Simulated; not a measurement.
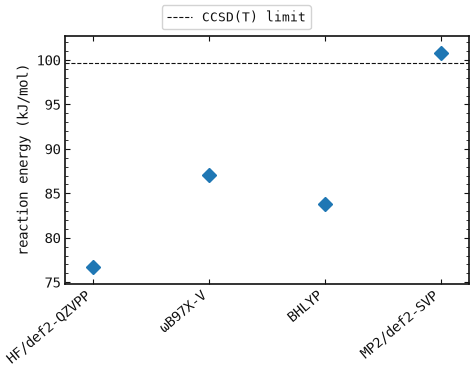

Electronic reaction energy of C₂H₆MgS₂ (C[S][Mg][S]C) + H₂ ([H][H]) → CH₄MgS (C[S][MgH]) + CH₄S (CS) (SMILES in brackets) at several levels (functionals in def2-TZVPP unless a basis is named), isolated molecules at PBE0-D4 triple-zeta geometries, minima by their frequencies, no zero-point or thermal terms. The line is frozen-core CCSD(T) at the basis limit (MP2 extrapolated from triple and quadruple zeta, plus CCSD(T) less MP2 in a smaller set). No dispersion term is added to BHLYP. The distance of MP2/def2-SVP to the limit includes basis error. The limit lies 8.9 kJ/mol from CCSD(T)/def2-TZVPP, so the line itself is uncertain by a part of that.

### What range do the values span, the line included?

From 76.7 kJ/mol (HF/def2-QZVPP) to 100.8 kJ/mol (MP2/def2-SVP).

### What do zero-point energy and temperature add?

Zero-point change 5.6 kJ/mol; at 298.15 K and 1 bar the CCSD(T) limit plus thermal terms gives an enthalpy of reaction of 99.2 and a free energy of 92.5 kJ/mol (harmonic PBE0-D4 modes, ideal gas).

Known limits of this run: outer-core shells are correlated without core-valence functions, which makes the correlated values less sure; one conformer of each flexible molecule.
